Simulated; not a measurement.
# Geometry relaxation, with input and output: RaBr$_{2}$

System: RaBr$_{2}$ (I4/mmm, 3 atoms in the cell).
Method: DFT PBEsol, scalar-relativistic, plane waves, PAW, no spin polarisation.

The structure was built on a prototype by a generator; it need not be a known phase. It belongs to a series of runs on one base structure; here: volume 44.152 Å³/atom. Figures and captions count atoms from 1; the log counts them from 0 in places.

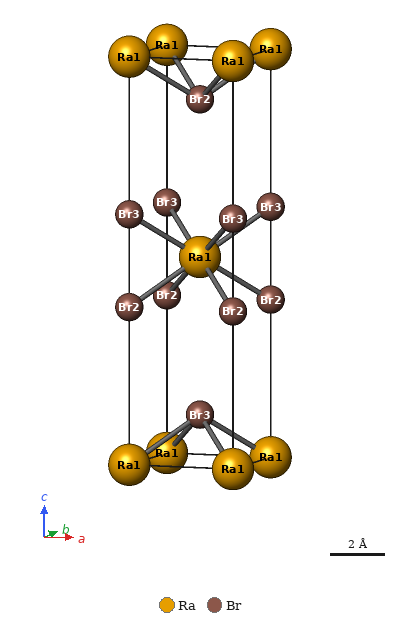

The structure as given in the input (ball-and-stick view of the cell 2 times as large as that of the calculation, set on its symmetry axes, seen slightly off an axis; atoms are numbered from 1 in the order of the input).

Input
```yaml
crystal:
  lattice:
    - [-2.0718502054, 2.0718502054, 7.714187397]
    - [2.0718502054, -2.0718502054, 7.714187397]
    - [2.0718502054, 2.0718502054, -7.714187397]
  atoms:
    - { symbol: Ra, position: [0.0, 0.0, 0.0] }
    - { symbol: Br, position: [0.3862737761, 0.3862737761, 0.0] }
    - { symbol: Br, position: [0.6137262239, 0.6137262239, 0.0] }
basis:
  ecutwfc: 600
  ecutrho_ratio: 5
kpoints:
  mp_grid: { grid: [6, 6, 6] }
hamiltonian:
  xc: pbesol
scf:
  occupations: { method: gaussian, width: 0.05 }
output:
  forces: true
  stress: true
  eigenvalues: true
relax:
  f_tol: 0.01
  max_steps: 40
  cell: { stress_tol: 0.1, fix: [volume] }
```

Machine: 4 threads of Intel Xeon (Sapphire Rapids), 192 GiB of memory available, shared host.

Launched with:
```bash
dft run input.yaml --threads 4 --pin off --max-ram 4096MiB --backend cpu --events-out ev --progress --plain --runs-dir out
```

Output
```
basis.fft_grid_basis auto: the FFT boxes are laid along the combinations [[1, 0, 1], [0, 1, 1], [0, 0, 1]] of the cell's own vectors, 4.144, 4.144 and 8.252 Å long. The dense box has 40×40×75 points. Along the cell's own vectors, as sized, it would have 75×75×75, 3.52 times as many. Of the 16 symmetry operations that the crystal satisfies within crystal.symmetry.tolerance (time reversal apart; of a slab, those that keep its plane) the dense box along the cell's own vectors carries 16, and the one as laid loses 12 of those. basis.fft_grid_basis: typed keeps the cell's own vectors: state it where this run's energies or levels are differenced outside the engine with another run's, or held beside a run that keeps those vectors.
Engine: dft, x86_64-unknown-linux-gnu
Pseudopotentials: kind: paw
Pseudopotential: Ra, paw, valence charge 20, recommended cutoff 540 eV (normal), Ra.paw
Pseudopotential: Br, paw, valence charge 7, recommended cutoff 420 eV (normal), Br.paw
Functional definition: PBEsol
  exchange = pbesol_x
  correlation = pbesol_c
Crystal: 3 atoms, lattice volume = 132.455 Å³
Basis set: ecut = 600 eV, 4411 PW (Γ), FFT grids on a1+a3, a2+a3, a3, exchange–correlation on 80×80×150 points (8 copies of the dense FFT grid, shifted against one another)
Bands: 21, of which v1, the nominal top of the filled ones, is band 17 counted from 1 (16 counted from 0)
Symmetry: 16 space group operations
Space group: I4/mmm (ITA 139), of the structure as read, at distance tolerance 5.1e-5 Å
k-points: 30 of 216
Non-local potential: Ra, projectors of the file, l = 0: 3, l = 1: 3, l = 2: 3, l = 3: 3
Non-local potential: Br, projectors of the file, l = 0: 2, l = 1: 2, l = 2: 2
PAW form: soft (Blöchl's): semilocal exchange-correlation on the pseudo side does not see the compensation charge
PAW frozen core: Ra, regenerated for the run's functional, and the local potential with it (the file was generated under x = pbe(κ = 0.804, μ = 0.2195149727645171), c = pbe(β = 0.06672455060314922))
PAW frozen core: Br, regenerated for the run's functional, and the local potential with it (the file was generated under x = pbe(κ = 0.804, μ = 0.2195149727645171), c = pbe(β = 0.06672455060314922))
PAW one-centre angular grid: Ra, 590 points (default); XC on 64 Gauss nodes
PAW one-centre angular grid: Br, 110 points (default); XC on 64 Gauss nodes
Initial density: superposition of atomic densities (chi_scale 0.1, normalization cell, long waves kept (reshape's long-wave potential 0.15 eV rms))
Initial wavefunctions: pseudopotential atomic-orbital guess
Functional: x = pbesol(κ = 0.804, μ = 0.12345679012345678), c = pbesol(β = 0.046)
SCF iter   1: F=—  HF=-20668.002665 eV  |F-HF|=—  |Δ(HF+E_count)|=         —  Δρ=4.99e-2  dr2=1.35e1  ethr=3.10e-3  ⟨swp⟩=10.8  Hψ=4590  notcnv=0
preconditioner: auto → LDOS  [insulator: Δε(μ)=0.059 eV  Ē_g=10.401 eV  σ=0.050 eV  W_gap=0.53  n_scr=24 (ndim 8)  ℏωp=15.1 eV  f_vac=0.183  D(μ)=1.81/eV (n_scr^D=10)  ε∞_Penn≈3.1  β→1.0]
SCF iter   2: F=—  HF=-20665.309702 eV  |F-HF|=—  |Δ(HF+E_count)|=    2.69e0  Δρ=4.00e-2  dr2=3.25e0  ethr=3.10e-3  ⟨swp⟩=6.7  Hψ=2039  notcnv=0  defer=3
preconditioner: auto → Resta (q_TF=auto, 2.175 Å⁻¹)  ε∞=2.7  [insulator: Δε(μ)=3.905 eV  Ē_g=11.628 eV  σ=0.050 eV  W_gap=1.00  n_scr=24 (ndim 8)  ℏωp=15.1 eV  f_vac=0.224  D(μ)=0.00/eV (n_scr^D=0)  ε∞_Penn≈2.7  β→0.5]
SCF iter   3: F=—  HF=-20664.296318 eV  |F-HF|=—  |Δ(HF+E_count)|=    1.01e0  Δρ=8.48e-3  dr2=9.28e-2  ethr=3.10e-3  ⟨swp⟩=4.9  Hψ=1781  notcnv=0
SCF iter   4: F=—  HF=-20664.290587 eV  |F-HF|=—  |Δ(HF+E_count)|=   5.73e-3  Δρ=1.81e-3  dr2=1.23e-2  ethr=2.73e-4  ⟨swp⟩=3.3  Hψ=1398  notcnv=0  defer=1
SCF iter   5: F=—  HF=-20664.288878 eV  |F-HF|=—  |Δ(HF+E_count)|=   1.71e-3  Δρ=4.96e-4  dr2=9.50e-4  ethr=3.61e-5  ⟨swp⟩=2.1  Hψ=918  notcnv=0
SCF iter   6: F=—  HF=-20664.289108 eV  |F-HF|=—  |Δ(HF+E_count)|=   2.30e-4  Δρ=9.51e-5  dr2=2.16e-5  ethr=2.79e-6  ⟨swp⟩=2.0  Hψ=916  notcnv=0
SCF iter   7: F=—  HF=-20664.289254 eV  |F-HF|=—  |Δ(HF+E_count)|=   1.46e-4  Δρ=2.68e-5  dr2=1.96e-6  ethr=6.35e-8  ⟨swp⟩=2.0  Hψ=963  notcnv=0
SCF iter   8: F=—  HF=-20664.289258 eV  |F-HF|=—  |Δ(HF+E_count)|=   3.44e-6  Δρ=8.67e-6  dr2=1.99e-7  ethr=5.77e-9  ⟨swp⟩=2.0  Hψ=810  notcnv=0
SCF iter   9: F=-20664.289258 eV  HF=-20664.289258 eV  |F-HF|=3.79e-9  |Δ(HF+E_count)|=   2.87e-7  Δρ=1.66e-6  dr2=1.13e-8  ethr=2.94e-10  ⟨swp⟩=9.9  Hψ=4190  notcnv=0
SCF 1 converged in 9 iterations: F = -20664.289258 eV  dr2 = 1.13e-8
  greatest PAW one-centre occupation: 0.994 electrons in one spin orbital (limit 2), on the Ra atom at site 0 (counted from 0), in its partial waves of l = 2
relax step   1: F+E_penalty+E_count = -20664.28925816 eV  Δ(F+E_penalty+E_count) = +0.000e0 eV  max|allowed force component| = 2.329e-2 eV/Å  Δτ_max = 0.0000 Å  P = -0.254 GPa  Ω = 132.455 Å³  fix = [volume]  reactions: volume -0.254 GPa  (9 SCF iters, dr2 threshold 1.00e-7 eV, accepted)
Basis set: ecut = 600 eV, 4355 PW (Γ), FFT grids on a1+a3, a2+a3, a3, exchange–correlation on 80×80×150 points (8 copies of the dense FFT grid, shifted against one another)
Initial density: handed on by an earlier stage of this run
Initial wavefunctions: those handed on with the density
iter 1 solved again at ethr=3.68e-7 eV; its pass at ethr=3.10e-3 eV (dr2=1.25e-4 eV) is discarded
SCF iter   1: F=—  HF=-20664.289744 eV  |F-HF|=—  |Δ(HF+E_count)|=         —  Δρ=1.92e-4  dr2=1.12e-4  ethr=3.68e-7  ⟨swp⟩=3.0  Hψ=4461  notcnv=0
preconditioner: auto → Resta (q_TF=auto, 2.175 Å⁻¹)  ε∞=2.8  [insulator: Δε(μ)=2.968 eV  Ē_g=11.319 eV  σ=0.050 eV  W_gap=1.00  n_scr=24 (ndim 8)  ℏωp=15.1 eV  f_vac=0.230  D(μ)=0.00/eV (n_scr^D=0)  ε∞_Penn≈2.8]
SCF iter   2: F=—  HF=-20664.289722 eV  |F-HF|=—  |Δ(HF+E_count)|=   2.24e-5  Δρ=7.98e-5  dr2=1.14e-5  ethr=3.30e-7  ⟨swp⟩=2.0  Hψ=798  notcnv=0
SCF iter   3: F=—  HF=-20664.289824 eV  |F-HF|=—  |Δ(HF+E_count)|=   1.02e-4  Δρ=2.15e-5  dr2=5.66e-7  ethr=3.34e-8  ⟨swp⟩=2.0  Hψ=897  notcnv=0
SCF iter   4: F=-20664.289825 eV  HF=-20664.289825 eV  |F-HF|=1.16e-7  |Δ(HF+E_count)|=   9.94e-7  Δρ=4.66e-6  dr2=4.20e-8  ethr=2.56e-10  ⟨swp⟩=8.5  Hψ=3642  notcnv=0
SCF 2 converged in 4 iterations: F = -20664.289825 eV  dr2 = 4.20e-8
relax step   2: F+E_penalty+E_count = -20664.28982471 eV  Δ(F+E_penalty+E_count) = -5.666e-4 eV  max|allowed force component| = 6.815e-3 eV/Å  Δτ_max = 0.0028 Å  P = -0.272 GPa  Ω = 132.455 Å³  energy of the carried Pulay correction = +7.847e-19 eV  fix = [volume]  reactions: volume -0.272 GPa  (4 SCF iters, dr2 threshold 8.71e-8 eV, accepted)
Initial wavefunctions: pseudopotential atomic-orbital guess (no wavefunctions were taken with the density)
iter 1 solved again at ethr=1.90e-6 eV; its pass at ethr=3.10e-3 eV (dr2=6.47e-4 eV) is discarded
SCF iter   1: F=—  HF=-20664.289721 eV  |F-HF|=—  |Δ(HF+E_count)|=         —  Δρ=5.30e-6  dr2=4.92e-8  ethr=1.90e-6  ⟨swp⟩=3.4  Hψ=5456  notcnv=0
eigensolver tolerance schedule: the retry pair's looser diagonalisation over-reported the residual by 13143.02 of it (diagonalisation noise at an unbounded share of the residual, at the tolerance the schedule requests for it); recorded, not acted on — ethr = c·dr2/N_el stays at c = 1.0e-1
preconditioner: auto → Resta (q_TF=auto, 2.175 Å⁻¹)  ε∞=2.8  [insulator: Δε(μ)=2.974 eV  Ē_g=11.320 eV  σ=0.050 eV  W_gap=1.00  n_scr=24 (ndim 8)  ℏωp=15.1 eV  f_vac=0.230  D(μ)=0.00/eV (n_scr^D=0)  ε∞_Penn≈2.8]
SCF iter   2: F=—  HF=-20664.289825 eV  |F-HF|=—  |Δ(HF+E_count)|=   1.04e-4  Δρ=3.12e-6  dr2=2.10e-8  ethr=1.45e-10  ⟨swp⟩=4.2  Hψ=2021  notcnv=0
SCF iter   3: F=—  HF=-20664.289825 eV  |F-HF|=—  |Δ(HF+E_count)|=   5.63e-8  Δρ=1.37e-6  dr2=4.73e-9  ethr=6.17e-11  ⟨swp⟩=2.0  Hψ=868  notcnv=0
SCF iter   4: F=—  HF=-20664.289825 eV  |F-HF|=—  |Δ(HF+E_count)|=   1.40e-8  Δρ=6.15e-7  dr2=4.98e-10  ethr=1.39e-11  ⟨swp⟩=2.0  Hψ=882  notcnv=0
SCF iter   5: F=—  HF=-20664.289825 eV  |F-HF|=—  |Δ(HF+E_count)|=  1.24e-10  Δρ=3.07e-7  dr2=1.54e-10  ethr=1.00e-12  ⟨swp⟩=7.2  Hψ=3122  notcnv=0
SCF iter   6: F=-20664.289825 eV  HF=-20664.289825 eV  |F-HF|=3.64e-12  |Δ(HF+E_count)|=  7.28e-12  Δρ=6.53e-8  dr2=5.11e-12  ethr=1.00e-12  ⟨swp⟩=5.0  Hψ=2288  notcnv=0
SCF 3 converged in 6 iterations: F = -20664.289825 eV  dr2 = 5.11e-12
relax step   3: F+E_penalty+E_count = -20664.28982496 eV  Δ(F+E_penalty+E_count) = -2.433e-7 eV  max|allowed force component| = 6.813e-3 eV/Å  Δτ_max = 0.0000 Å  P = -0.272 GPa  Ω = 132.455 Å³  fix = [volume]  reactions: volume -0.272 GPa  stress off target by 8.15e-2 GPa on what of the cell is left free  SCF on the basis re-selected at this cell (its energy is not comparable with the rows above)  (6 SCF iters)
```

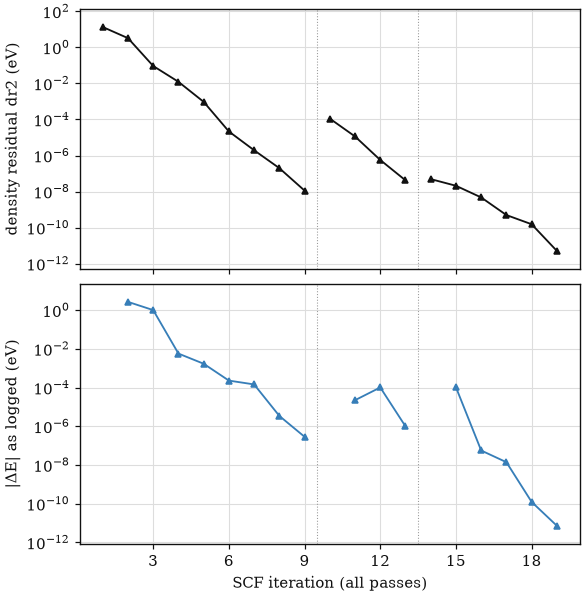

Convergence of the self-consistent field: density residual dr2 and size of the energy change against the SCF iteration. The dotted lines part the SCF passes of the relaxation: geometry steps, rejected trials and re-solves on a re-selected basis. The passes take 9, 4 and 6 iterations.

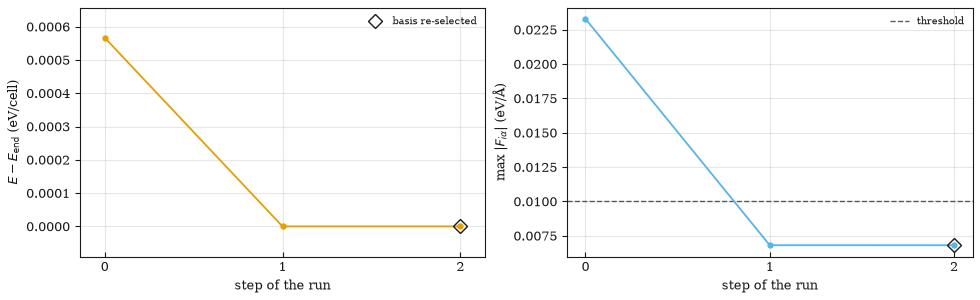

Progress of the relaxation, step by step (the first geometry is step 0 here and step 1 in the log). After 1 geometry step the energy has fallen by 0.6 meV per cell of the calculation. Largest force component: 0.023 eV/Å at the start, 0.0068 eV/Å at the end. Pressure: −0.25 GPa at the start and −0.27 GPa at the end. The atoms keep their places relative to the cell (all moves are under 0.005 Å). The space group stays I4/mmm (No. 139). A last SCF at the same geometry on a re-selected plane-wave basis shifts the energy by next to nothing (0.0 meV per cell of the calculation). (Atoms are counted from 1 in the order of the input.)

```
basis re-selected at this cell: Δ(F+E_penalty+E_count) = -2.433e-7 eV, ΔP = +0.000 GPa vs the last step (what re-selecting the basis moved, of the pressure what is left beyond the Pulay correction that the steps carried, after the strain that the cell walked since its last selection, with what the two solves' SCF thresholds leave and, on support functions, any second-order correction that the steps lacked; it is no measure of the basis error at this ecutwfc). This SCF's stress stands 8.15e-2 GPa from its target on what of the cell is left free (relax.cell.stress_tol is 1.00e-1 GPa) and its largest allowed force component is 6.81e-3 eV/Å (relax.f_tol is 1.00e-2 eV/Å): within both
SCF converged after 6 iterations
Free energy (F): -20664.289825 eV
Harris-Foulkes:  -20664.289825 eV  (|F-HF|=3.64e-12)
Internal energy: -20664.289825 eV  (E = F + TS)
E sigma→0 (E₀):  -20664.289825 eV
Fermi energy:    4.218272 eV
--- Per-component energies (eV) ---
  E_band       = -705.028668
  E_kinetic    = 592.949290
  E_local      = -4823.173548  (includes V_loc(G=0)·N_el)
  E_nonlocal   = 629.380557
  E_hartree    = 1873.124098
  E_xc         = -1118.134241
  E_vxc        = -404.779537  (∫ρ·V_xc dr)
  E_paw        = -15665.671113  (= ΣΔE_a)
  E_vpaw       = -445.653782  (= ΣTr[D̂ρ^β])
  E_aug_tail   = 0.000231  (compensation charges beyond the density's cutoff)
  E_ewald      = -2153.167854
  E_core_change = 0.402755  (= ΣΔE_core)
  E_smearing   = -0.000000  (= −TS)
  E_closure    = 0.000000  (closes the sum)
  Σ components = -20664.289825   (vs F -20664.289825, Δ=0.00e0)
--- Forces (eV/Å), atoms counted from 1 ---
  atom   1  Ra     0.00000000     0.00000000     0.00000000
  atom   2  Br    -0.00000000    -0.00000000     0.00681262
  atom   3  Br     0.00000000    -0.00000000    -0.00681262
  max |Σ_I F_I| component: 3.47e-18 eV/Å
--- Stress (GPa, compression-positive) ---
       -0.312411       0.000000       0.000000
        0.000000      -0.312411       0.000000
        0.000000       0.000000      -0.190139
  P = ⅓ Tr σ = -0.2717 GPa (-2.717 kbar)
--- Band table (eV; the first three rows and the last of 30) ---
  k-point 0: bands = ["-59.2327", "-59.2248", "-59.2243", "-59.2206", "-59.2206", "-25.3105", "-10.2752", "-10.2296", "-6.7826", "-6.7826", "-6.7230", "0.5332", "2.0721", "2.0721", "2.2857", "2.2857", "2.6996", "5.7102", "6.7683", "8.3853", "9.7579"]
  k-point 1: bands = ["-59.2326", "-59.2248", "-59.2243", "-59.2206", "-59.2206", "-25.2916", "-10.3291", "-10.1168", "-6.9813", "-6.8392", "-6.7762", "0.9027", "1.4691", "1.7162", "2.0561", "2.1022", "2.6851", "6.8155", "7.8780", "8.2993", "9.1435"]
  k-point 2: bands = ["-59.2323", "-59.2247", "-59.2244", "-59.2206", "-59.2206", "-25.2546", "-10.2615", "-9.9296", "-7.3468", "-7.1320", "-6.9203", "0.8429", "1.1287", "1.4978", "1.5051", "1.7726", "2.6879", "8.0619", "9.2380", "9.2607", "9.3305"]
  k-point 29: bands = ["-59.2327", "-59.2248", "-59.2243", "-59.2206", "-59.2206", "-25.3105", "-10.2621", "-10.2435", "-6.7827", "-6.7827", "-6.7233", "0.7023", "2.1000", "2.1000", "2.2580", "2.2580", "2.3454", "5.7045", "7.2917", "8.3433", "9.0806"]
--- Relaxed structure (2 steps of the walk, 2 accepted, 1 SCFs on fresh bases) ---
  F+E_penalty+E_count = -20664.28982496 eV   max|allowed force component| = 6.813e-3 eV/Å   (the final SCF, on the basis selected at the relaxed cell)
  cell:  # Å, volume = 132.4546 Å³
    - [-2.0686070974395037, 2.0686070974395037, 7.738394559224372]
    - [2.0686070974395037, -2.0686070974395037, 7.738394559224372]
    - [2.0686070974395037, 2.0686070974395037, -7.738394559224372]
  atoms:
    - { symbol: Ra, position: [-1.873953564064992e-20, -1.8739535640649917e-20, -3.873208632891585e-36] }
    - { symbol: Br, position: [0.38609369822343775, 0.38609369822343775, 4.841510791114481e-36] }
    - { symbol: Br, position: [0.6139063017765622, 0.6139063017765622, -9.683021582228962e-37] }
```

Trajectory as extended XYZ (Å, eV, eV/Å), 3 frames, from step=1 to step=3
```
3
Lattice="-2.0718 2.0718 7.7142 2.0718 -2.0718 7.7142 2.0718 2.0718 -7.7142" Properties=species:S:1:pos:R:3:forces:R:3 step=1 energy=-20664.28926 pressure_GPa=-0.25
Ra    0.0000    0.0000    0.0000    0.0000   0.0000   0.0000
Br    0.0000    0.0000    5.9596    0.0000   0.0000  -0.0233
Br    0.0000    0.0000    9.4688    0.0000   0.0000   0.0233
3
Lattice="-2.0686 2.0686 7.7384 2.0686 -2.0686 7.7384 2.0686 2.0686 -7.7384" Properties=species:S:1:pos:R:3:forces:R:3 step=2 energy=-20664.28982 pressure_GPa=-0.27
Ra    0.0000    0.0000    0.0000    0.0000   0.0000   0.0000
Br    0.0000    0.0000    5.9755    0.0000   0.0000   0.0068
Br    0.0000    0.0000    9.5013    0.0000   0.0000  -0.0068
3
Lattice="-2.0686 2.0686 7.7384 2.0686 -2.0686 7.7384 2.0686 2.0686 -7.7384" Properties=species:S:1:pos:R:3:forces:R:3 step=3 energy=-20664.28982 pressure_GPa=-0.27
Ra    0.0000    0.0000    0.0000    0.0000   0.0000   0.0000
Br    0.0000    0.0000    5.9755    0.0000   0.0000   0.0068
Br    0.0000    0.0000    9.5013    0.0000   0.0000  -0.0068
```

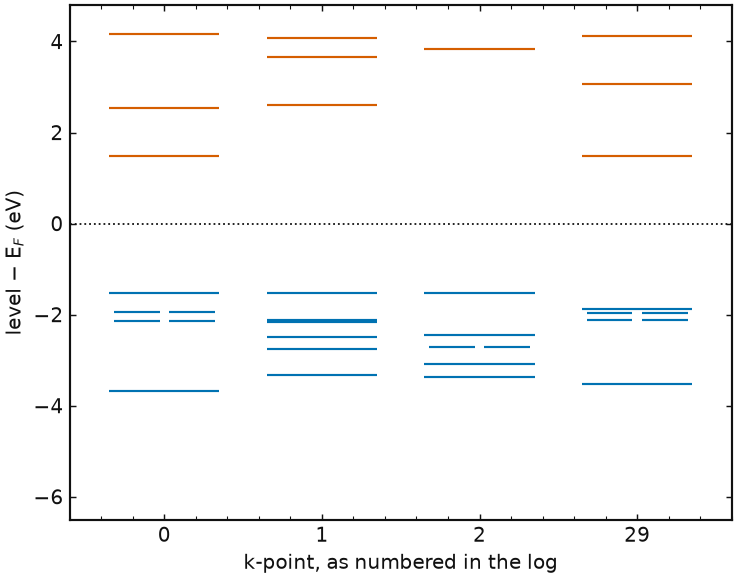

Kohn–Sham levels near the Fermi level (dotted) at the few k-points that the log prints; levels within 0.02 eV of each other stand side by side. Among these points the highest filled and lowest empty levels are 3.00 eV apart; the gap on the full mesh, 2.97 eV, has an edge at a point that isn't printed.

Summary

| quantity | value |
| --- | --- |
| outcome | converged |
| space group (tolerance 0.01 Å) | I4/mmm (139) |
| electrons treated | 34 |
| free energy | −20664.2898 eV |
| Fermi energy | 4.218 eV |
| gap on the k-point mesh | 2.97 eV |
| pressure | −0.27 GPa |
| final volume | 132.45 Å³ |
| largest force (length of the vector) at the end | 0.007 eV/Å |
| final cell | a = 8.273 Å, b = 8.273 Å, c = 8.273 Å, α = 151.04°, β = 151.04°, γ = 41.42° |
| wall time | 9.6 s (CPU time 34 s) |
| peak memory | 0.8 GiB |

Notes

Spin–orbit coupling is left out, which matters for Ra.
